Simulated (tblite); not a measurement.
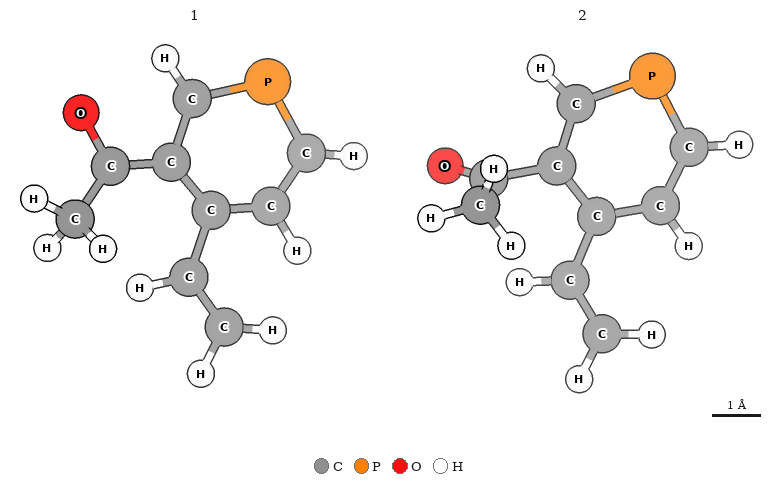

Two geometries of C9H9OP, drawn at one scale. One is the start of a relaxation, the other its converged end. A ball-and-stick model, seen at a tilt.

Method: GFN2-xTB geometry optimisation, gas phase in tblite. 

Question: Which geometry has the lower energy?

Answer: Structure 2 is the relaxed one. Over 195 geometry steps the energy falls by 138.2 kJ/mol. The O atom moves most after the best rigid fit: 1.83 Å. Largest moves by element: O 1.83 Å, H 1.69 Å, C 0.59 Å, P 0.46 Å. Among the contacts that change: C–O 1.294 → 1.204 Å, C–H 1.177 → 1.089 Å, C–C 1.440 → 1.501 Å, C–C 1.427 → 1.380 Å. Among the angles between lasting bonds that change: C–C–C 132.5° → 113.3°, C–C–P 113.7° → 125.6°, C–C–O 112.7° → 123.5°. Groups turn about C–C by about 95°, C–C by about 70°.

Cost: the GFN2-xTB geometry optimisation behind this (20 atoms in its input) needed 1.8 s on one thread of Arm Neoverse V1, with a peak memory of 0.18 GiB. The host was shared with other jobs.
